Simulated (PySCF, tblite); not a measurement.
**C4H6OSe: geometry, infrared bands, NMR shifts and spin-spin couplings**

Wanted: the infrared bands, NMR shifts and spin-spin couplings of C4H6OSe (`C=C[Se]CC=O`), by calculation.

The runs use tblite 0.8.0 and PySCF 2.14.0, with density-fitted response routines of our own; the level of theory stands in each step. All values are computed, except where a source is named. Atoms count from 0, in the outputs and in this text.

## 1. The starting structure

12 atoms, charge 0, multiplicity 1; geometry from: force field or distance geometry start.

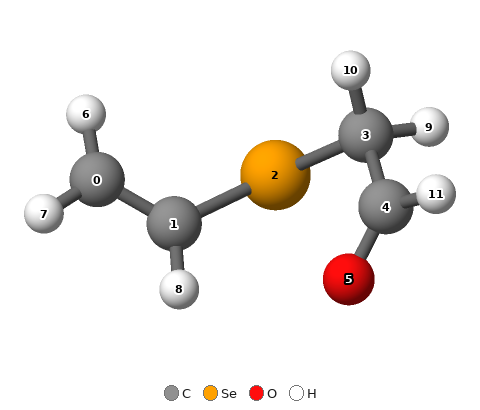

As it starts; carbon grey, selenium orange, oxygen red, hydrogen white, atoms numbered.

## 2. Relaxing the molecule with GFN2-xTB

What the job is given:

```
{"job": {"kind": "relax", "xc": "GFN2-xTB", "basis": "xTB"}, "charge": 0, "multiplicity": 1}
C      2.531000    -0.328700     0.198800
C      1.468500     0.361700    -0.258200
Se    -0.002700    -0.469100    -1.140400
C     -1.572300    -0.640800    -0.022500
C     -1.887000     0.674200     0.605500
O     -1.212800     1.680400     0.365600
H      2.644500    -1.385000     0.104500
H      3.309500     0.249600     0.694800
H      1.440300     1.433100    -0.109900
H     -2.453500    -0.845000    -0.685700
H     -1.509500    -1.473200     0.711400
H     -2.754800     0.742100     1.274700
```

The run is started by

```bash
OMP_NUM_THREADS=1 python probes_run.py task.json out
```

The driver reads the jobs from task.json and runs them one after another.

Standard output:

```text
step      E/eV     max force
  0    -510.79778    2.831
  1    -510.86081    3.500
  2    -510.95524    0.674
  3    -510.97316    0.534
  4    -510.99412    0.452
  5    -511.00640    0.439
  6    -511.02344    0.368
  7    -511.03540    0.317
  8    -511.04774    0.279
  9    -511.05709    0.302
 10    -511.06424    0.195
 11    -511.06853    0.178
 12    -511.07188    0.136
 13    -511.07480    0.182
 14    -511.07710    0.137
 15    -511.07922    0.138
 16    -511.08152    0.180
 17    -511.08391    0.173
 18    -511.08615    0.128
 19    -511.08835    0.135
 20    -511.09114    0.191
 21    -511.09486    0.235
 22    -511.09838    0.225
 23    -511.10089    0.145
 24    -511.10276    0.134
 25    -511.10451    0.170
 26    -511.10673    0.167
 27    -511.10868    0.140
 28    -511.10999    0.086
 29    -511.11086    0.094
 30    -511.11191    0.125
 31    -511.11328    0.128
 32    -511.11476    0.110
 33    -511.11638    0.114
 34    -511.11840    0.153
 35    -511.12076    0.179
 36    -511.12311    0.147
 37    -511.12508    0.113
 38    -511.12667    0.122
 39    -511.12804    0.130
 40    -511.12988    0.143
 41    -511.13200    0.119
 42    -511.13435    0.103
 43    -511.13583    0.119
 44    -511.13755    0.103
 45    -511.13878    0.140
 46    -511.13983    0.121
 47    -511.14082    0.107
 48    -511.14205    0.094
 49    -511.14367    0.095
 50    -511.14494    0.105
 51    -511.14635    0.101
 52    -511.14758    0.109
 53    -511.14886    0.138
 54    -511.15057    0.136
 55    -511.15281    0.137
 56    -511.15535    0.120
 57    -511.15682    0.104
 58    -511.15819    0.088
 59    -511.15924    0.119
 60    -511.15994    0.129
 61    -511.16082    0.078
 62    -511.16148    0.070
 63    -511.16245    0.065
 64    -511.16316    0.080
 65    -511.16454    0.090
 66    -511.16586    0.105
 67    -511.16728    0.105
 68    -511.16855    0.099
 69    -511.16958    0.102
 70    -511.16989    0.204
 71    -511.17130    0.099
 72    -511.17259    0.106
 73    -511.17507    0.134
 74    -511.17728    0.159
 75    -511.17966    0.134
 76    -511.18227    0.182
 77    -511.17949    0.450
 78    -511.18837    0.160
 79    -511.19205    0.140
 80    -511.18827    0.956
 81    -511.19711    0.176
 82    -511.19904    0.154
 83    -511.20066    0.357
 84    -511.20150    0.240
 85    -511.20284    0.106
 86    -511.20349    0.079
 87    -511.20400    0.059
 88    -511.20456    0.088
 89    -511.20527    0.052
 90    -511.20565    0.074
 91    -511.20585    0.041
 92    -511.20597    0.059
 93    -511.20611    0.042
 94    -511.20621    0.021
 95    -511.20626    0.017
 96    -511.20632    0.025
 97    -511.20639    0.021
 98    -511.20646    0.049
 99    -511.20653    0.026
100    -511.20662    0.026
101    -511.20671    0.025
102    -511.20678    0.020
103    -511.20687    0.022
104    -511.20702    0.028
105    -511.20726    0.031
106    -511.20765    0.056
107    -511.20816    0.075
108    -511.20868    0.081
109    -511.20915    0.065
110    -511.20949    0.047
111    -511.20967    0.027
112    -511.20974    0.027
113    -511.20977    0.021
114    -511.20979    0.018
115    -511.20980    0.015
116    -511.20982    0.016
117    -511.20985    0.021
118    -511.20989    0.030
119    -511.20996    0.039
120    -511.21006    0.055
121    -511.21021    0.066
122    -511.21038    0.062
123    -511.21054    0.033
124    -511.21061    0.022
125    -511.21065    0.032
126    -511.21069    0.019
127    -511.21073    0.013
128    -511.21076    0.008
```

The steps of the relaxation: (not every step is listed)

| step | energy from step 0 (eV) | largest force (eV/Å) |
| --- | --- | --- |
| 0 | 0.0000 | 2.8308 |
| 1 | -0.0630 | 3.5003 |
| 2 | -0.1575 | 0.6745 |
| 3 | -0.1754 | 0.5341 |
| 4 | -0.1963 | 0.4517 |
| 5 | -0.2086 | 0.4386 |
| 6 | -0.2257 | 0.3683 |
| 7 | -0.2376 | 0.3166 |
| 8 | -0.2500 | 0.2787 |
| 19 | -0.2906 | 0.1351 |
| 30 | -0.3141 | 0.1252 |
| 41 | -0.3342 | 0.1188 |
| 52 | -0.3498 | 0.1094 |
| 63 | -0.3647 | 0.0653 |
| 74 | -0.3795 | 0.1589 |
| 85 | -0.4051 | 0.1058 |
| 96 | -0.4085 | 0.0255 |
| 107 | -0.4104 | 0.0754 |
| 118 | -0.4121 | 0.0296 |
| 123 | -0.4128 | 0.0335 |
| 124 | -0.4128 | 0.0220 |
| 125 | -0.4129 | 0.0321 |
| 126 | -0.4129 | 0.0190 |
| 127 | -0.4130 | 0.0134 |
| 128 | -0.4130 | 0.0082 |

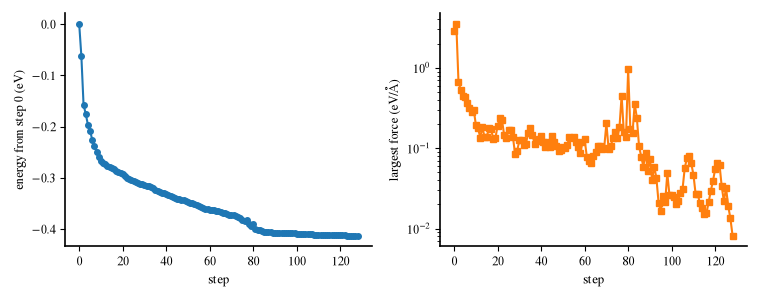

Energy and largest force along the relaxation.

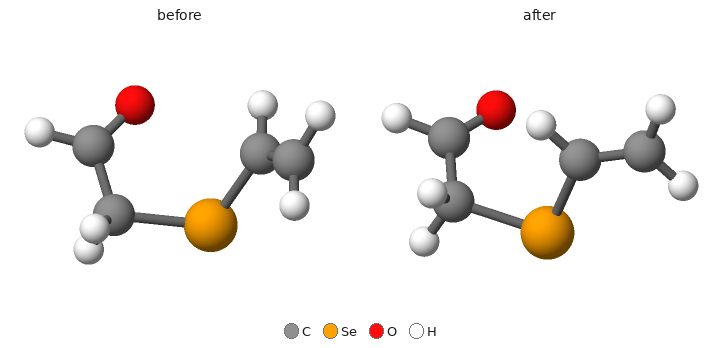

Before and after, at one scale.

Close pairs (by a distance rule), those that changed most:

| bond | before (Å) | after (Å) | change (Å) |
| --- | --- | --- | --- |
| C4–O5 | 1.235 | 1.194 | -0.041 |
| Se2–C3 | 1.935 | 1.968 | +0.033 |
| C3–H9 | 1.122 | 1.093 | -0.029 |
| C0–C1 | 1.347 | 1.322 | -0.025 |
| C3–H10 | 1.112 | 1.094 | -0.018 |
| C0–H7 | 1.089 | 1.077 | -0.012 |
| C4–H11 | 1.098 | 1.110 | +0.012 |
| C0–H6 | 1.067 | 1.077 | +0.011 |

The next job starts from the end point, and lists it.

## 3. Harmonic vibrations with GFN2-xTB

What the job is given:

```
{"job": {"kind": "ir", "xc": "GFN2-xTB", "basis": "xTB"}, "charge": 0, "multiplicity": 1}
C      2.591888    -0.126373    -0.028396
C      1.300496    -0.233715     0.234220
Se     0.019765    -0.904282    -0.995721
C     -1.580208    -0.537861     0.089882
C     -1.795289     0.935306     0.246054
O     -1.099442     1.780546    -0.230605
H      3.004338    -0.408029    -0.983125
H      3.281646     0.252790     0.706600
H      0.875557     0.055220     1.185441
H     -2.436987    -0.985185    -0.419908
H     -1.480309    -1.017162     1.068112
H     -2.680257     1.188061     0.866139
```

Standard output:

```text
mode    cm-1     km/mol
  1      39.3      2.29
  2      81.8      5.40
  3     108.6      2.30
  4     148.5      4.95
  5     179.5      3.39
  6     323.6      2.14
  7     491.6      5.75
  8     524.6      1.72
  9     567.5      5.41
 10     635.0     13.55
 11     705.1     13.33
 12     852.1     12.19
 13     877.4     12.08
 14     947.0     29.43
 15     972.4     27.48
 16     989.9      1.89
 17    1075.0      2.16
 18    1175.8     13.07
 19    1220.7     46.97
 20    1345.3     41.06
 21    1368.9     32.72
 22    1378.9      4.73
 23    1635.3     77.37
 24    1794.4    214.14
 25    2738.0    159.32
 26    2931.0      3.52
 27    2959.3      2.88
 28    3040.3     17.37
 29    3094.8      4.13
 30    3122.5     26.51
```

The strongest bands and the atoms that carry them (share of the mass-weighted mode):

| cm⁻¹ | km/mol | atoms |
| --- | --- | --- |
| 947 | 29.4 | C4 29 %, C3 27 %, H10 17 %, H9 14 % |
| 972 | 27.5 | H6 47 %, H8 45 % |
| 1221 | 47.0 | H8 72 %, C1 10 % |
| 1345 | 41.1 | H11 83 % |
| 1369 | 32.7 | H9 45 %, H10 44 % |
| 1635 | 77.4 | C0 48 %, C1 43 % |
| 1794 | 214.1 | C4 59 %, O5 40 % |
| 2738 | 159.3 | H11 94 % |

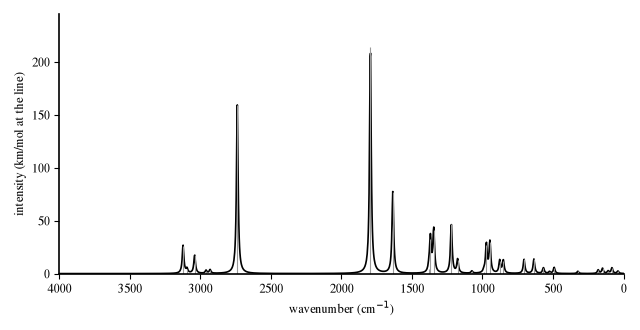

The infrared spectrum from these modes, unscaled. Lines are broadened to a width of 14 cm⁻¹ (Lorentzian).

## 4. Nuclear shieldings: PBE0/pcSseg-1

Same as in step 3 but for these lines:

```diff
@@ -1,2 +1,2 @@
-{"job": {"kind": "ir", "xc": "GFN2-xTB", "basis": "xTB"}, "charge": 0, "multiplicity": 1}
+{"job": {"kind": "nmr", "xc": "PBE0", "basis": "pcSseg-1"}, "charge": 0, "multiplicity": 1}
 C      2.591888    -0.126373    -0.028396
```

With the program's defaults for keys left out, this is: GIAO PBE0/pcSseg-1 NMR shielding, non-relativistic, gas phase.

Standard output:

```text
coarse grid: 48064 points
cycle   1  E = -2631.7860921081  dE = -2.142e-01  |g| = 1.022e+00  |ddm| = 3.318e+00
cycle   2  E = -2631.3459163700  dE =  4.402e-01  |g| = 1.724e+00  |ddm| = 2.570e+00
cycle   3  E = -2631.9062552627  dE = -5.603e-01  |g| = 3.326e-01  |ddm| = 2.175e+00
cycle   4  E = -2631.9243958931  dE = -1.814e-02  |g| = 9.102e-02  |ddm| = 2.594e-01
cycle   5  E = -2631.9256657570  dE = -1.270e-03  |g| = 2.862e-02  |ddm| = 1.057e-01
cycle   6  E = -2631.9258873675  dE = -2.216e-04  |g| = 7.945e-03  |ddm| = 3.766e-02
cycle   7  E = -2631.9259000978  dE = -1.273e-05  |g| = 3.234e-03  |ddm| = 7.711e-03
cycle   8  E = -2631.9259027855  dE = -2.688e-06  |g| = 5.599e-04  |ddm| = 3.394e-03
final grid: 101352 points
cycle   9  E = -2631.9259142377  dE =  1.046e-07  |g| = 1.032e-03  |ddm| = 1.982e-03
cycle  10  E = -2631.9259136008  dE =  6.370e-07  |g| = 2.125e-03  |ddm| = 2.316e-03
cycle  11  E = -2631.9259144385  dE = -8.378e-07  |g| = 8.818e-05  |ddm| = 1.582e-03
cycle  12  E = -2631.9259144406  dE = -2.100e-09  |g| = 2.324e-05  |ddm| = 1.253e-04
cycle  13  E = -2631.9259144407  dE = -9.550e-11  |g| = 5.152e-06  |ddm| = 1.764e-05
converged SCF energy = -2631.9259144407

GIAO shielding tensors (ppm)
atom      isotropic    diamagn.    paramagn.     s11        s22        s33       span
  0 C       67.036     252.090    -185.054    -48.970     85.378    164.701    213.671
  1 C       38.558     257.081    -218.523    -65.556     49.169    132.061    197.616
  2 Se    1530.146    2997.751   -1467.605   1097.726   1450.305   2042.407    944.681
  3 C      135.725     256.095    -120.370    112.797    120.442    173.935     61.139
  4 C      -10.188     246.590    -256.778   -108.424    -20.238     98.098    206.522
  5 O     -393.081     403.465    -796.545  -1059.785   -480.010    360.554   1420.339
  6 H       26.181      30.392      -4.211     22.431     24.511     31.600      9.169
  7 H       25.938      29.063      -3.125     21.773     25.022     31.018      9.244
  8 H       25.787      32.858      -7.072     22.999     23.247     31.114      8.115
  9 H       28.336      30.202      -1.866     23.859     26.089     35.060     11.202
 10 H       27.853      31.473      -3.620     22.765     26.283     34.511     11.746
 11 H       21.703      26.292      -4.590     19.634     19.876     25.599      5.965
```

It took 34 s on 1 thread of Arm Neoverse N1, shared host; peak memory 0.71 GiB.

Shifts follow as δ = σ(reference) − σ, with reference shieldings (ppm) from runs at the same level and on the same kind of geometry: ¹H TMS 31.72, ¹³C TMS 186.9, ¹⁷O H2O 336.1, ⁷⁷Se Me2Se 1758. The references are single molecules in the gas phase, so shifts against H2O, NH3, PH3, H3PO4 or CFCl3 are not on the usual liquid scales and can be off by tens of ppm. Atoms listed in one row are averaged.

| atoms | environment | σ (ppm) | δ (ppm) |
| --- | --- | --- | --- |
| C4 | aldehyde carbonyl carbon | -10.2 | 197.1 |
| C1 | alkene CH | 38.6 | 148.4 |
| C0 | terminal =CH2 carbon | 67.0 | 119.9 |
| C3 | sp3 CH2 bonded to Se, α to a carbonyl | 135.7 | 51.2 |
| H11 | hydrogen on an aldehyde carbonyl carbon | 21.70 | 10.01 |
| H8 | hydrogen on an alkene CH | 25.79 | 5.93 |
| H7 | hydrogen on a terminal =CH2 carbon | 25.94 | 5.78 |
| H6 | hydrogen on a terminal =CH2 carbon | 26.18 | 5.54 |
| H9, H10 | hydrogen on an sp3 CH2 bonded to Se, α to a carbonyl | 28.09 | 3.62 |
| Se2 | selenium bonded to 2 C | 1530 | 228 |
| O5 | aldehyde oxygen | -393.1 | 729.2 |

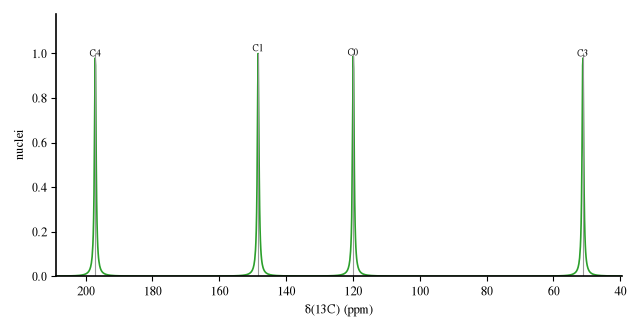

¹³C lines at the computed shifts, without couplings. Lines are broadened to a width of 0.58 ppm (Lorentzian).

The run also stored atomic charges by several schemes (e):

| atoms | Mulliken | IAO | Hirshfeld | ESP fit |
| --- | --- | --- | --- | --- |
| C0 | -0.14 | -0.33 | -0.12 | -0.47 |
| C1 | -0.27 | -0.27 | -0.08 | -0.16 |
| Se2 | 0.02 | 0.22 | 0.06 | -0.04 |
| C3 | -0.38 | -0.44 | -0.09 | -0.47 |
| C4 | 0.25 | 0.26 | 0.13 | 0.63 |
| O5 | -0.32 | -0.36 | -0.20 | -0.46 |

Hirshfeld charges:

| atom | value (e) |
| --- | --- |
| C0 | -0.12 |
| C1 | -0.08 |
| Se2 | 0.06 |
| C3 | -0.09 |
| C4 | 0.13 |
| O5 | -0.20 |
| H6 | 0.04 |
| H7 | 0.05 |
| H8 | 0.04 |
| H9 | 0.06 |
| H10 | 0.05 |
| H11 | 0.05 |

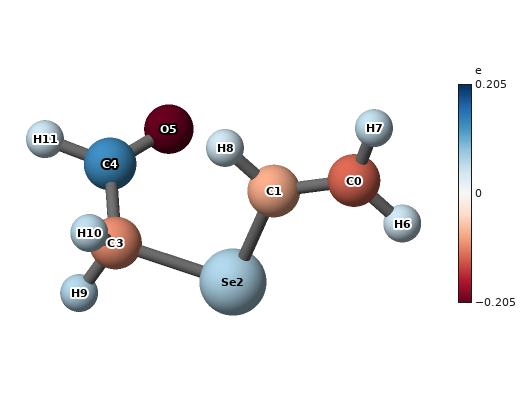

Hirshfeld charges, as colours on the atoms.

Mayer bond orders: C0–C1 1.93, C1–Se2 1.03, Se2–C3 1.05, C3–C4 0.92, C4–O5 2.06.

Orbitals, density, ELF and potential are computed afterwards from the orbital file.

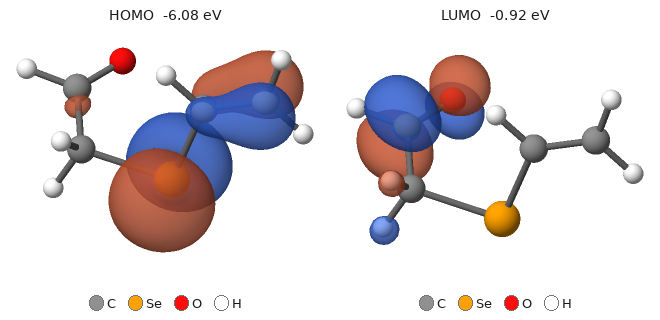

Frontier orbitals at PBE0/pcSseg-1; each surface holds 70 % of the orbital's density, blue and red mark the sign.

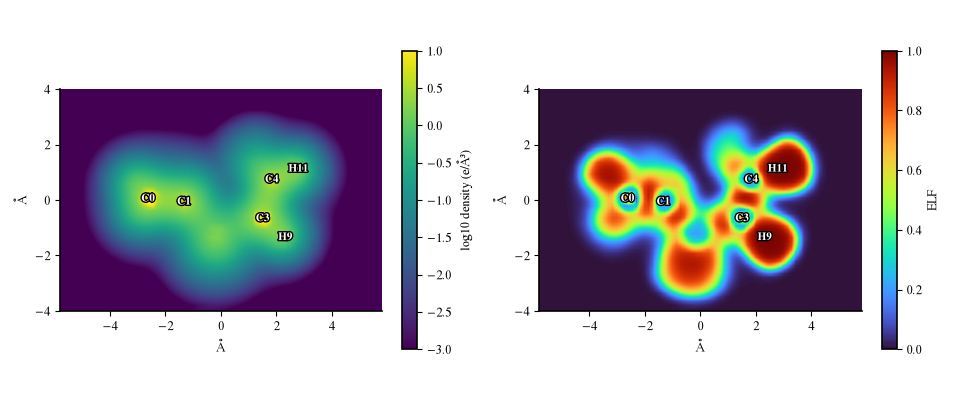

Density (left) and ELF (right) in a plane through or near 6 of the atoms.

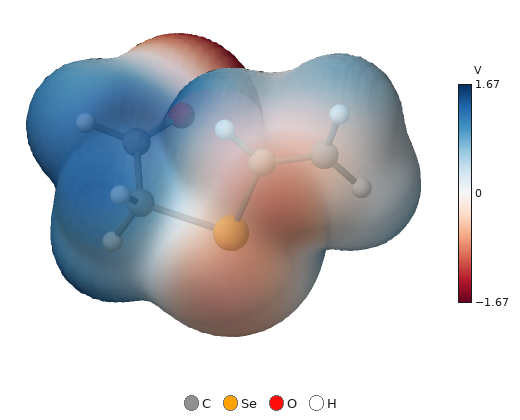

The potential that a unit positive charge feels on the 0.002 e/bohr³ surface, from -1.67 V near O5 to 1.45 V near H9.

(Part 1 of 2 ends here.)
